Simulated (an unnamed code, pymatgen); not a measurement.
**From a powder pattern to the unit cell**

The list is the powder pattern of one crystalline phase, taken with neutrons of λ = 1.622 Å. It contains Cs and Al.

Simulated with pymatgen: kinematic powder neutron diffraction, constant wavelength, bound coherent scattering lengths of natural elements, Lorentz factor 1/(sin² θ cos θ), nuclear scattering alone; isotropic B of 1.03 Å² (Cs) and 1.27 Å² (Al). Listed are lines of intensity 2 or more between 0° and 65°.

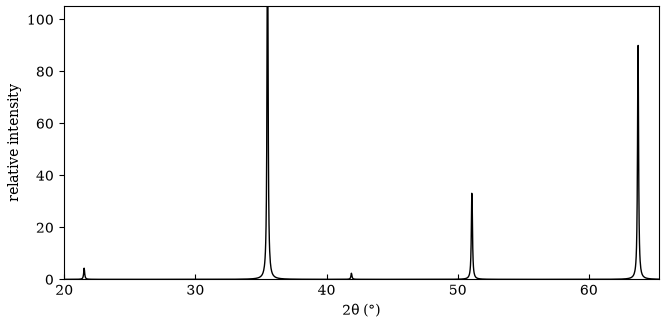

```tsv
2θ (°)	I
21.520	4.3
35.499	100.0
35.507	50.0
41.898	2.4
51.067	12.1
51.090	24.3
63.739	31.6
63.754	63.2
```

Q: What are the crystal system, the lattice parameters and the possible space groups?

A cell with tetragonal axes accounts for every line: 1/d² = (h² + k²)/a² + l²/c². Least squares over the listed lines gives 1/a² = 0.035340 and 1/c² = 0.017655 Å⁻².

| 2θ (°) | 1/d² obs | hkl | 1/d² calc |
| --- | --- | --- | --- |
| 21.520 | 0.05299 | 101 | 0.05300 |
| 35.499 | 0.14130 | 112 | 0.14130 |
| 35.507 | 0.14136 | 200 | 0.14136 |
| 41.898 | 0.19436 | 211 | 0.19436 |
| 51.067 | 0.28248 | 004 | 0.28248 |
| 51.090 | 0.28272 | 220 | 0.28272 |
| 63.739 | 0.42384 | 204 | 0.42384 |
| 63.754 | 0.42402 | 312 | 0.42402 |

Cell: a = 5.3194 Å, c = 7.5260 Å; volume 213.0 Å³.

All indices obey h+k+l=2n, so the lattice is body-centred (I). The space group sets no further condition on zones or rows. Absences alone leave I4, I-4, I4/m, I422, I4mm, I-4m2, I-42m and I4/mmm; intensities must choose among them. The listed lines don't settle it: they also obey conditions that the true group lacks (for one, hk0: k=2n; hhl: 2h+l=4n), since the lines that break them are weak, overlapped or out of range. Groups such as I4_1/amd, I4_1md, I-42d, I4_1/a, I4_1 and I4_122, each with conditions of its own, can't be excluded from this list.

The lines alone don't give the cell's content. In the model, 2 formula units of CsAl3 fill the cell, 26.6 Å³ a site, density 3.33 g/cm³.

The pattern was computed from this structure, CsAl₃, I4/mmm (no. 139):

| site | atom | x | y | z |
| --- | --- | --- | --- | --- |
| 2a | Cs | 0 | 0 | 0 |
| 2b | Al | 1/2 | 1/2 | 0 |
| 4d | Al | 1/2 | 0 | 1/4 |

A made-up structure: cell and coordinates come from a r2SCAN relaxation of a made-up starting structure.

Wall times of the underlying runs (CsAl3), all on 4 threads of Arm Neoverse V1, shared host:

| program | run | level | atoms | k-mesh | cutoff | wall time |
| --- | --- | --- | --- | --- | --- | --- |
| pymatgen | neutron powder pattern | – | – | – | – | 1.5 s |
| unnamed code | cell relaxation | r2SCAN | 4 | 7×7×7 | 500 eV | 27 s |

[Logs are printed without paths, hosts, clocks, repeated set-up lines and the standing remarks that a program may print on its own settings, such as how far it seeks lower states.]

[A formula made up here can match a known compound.]
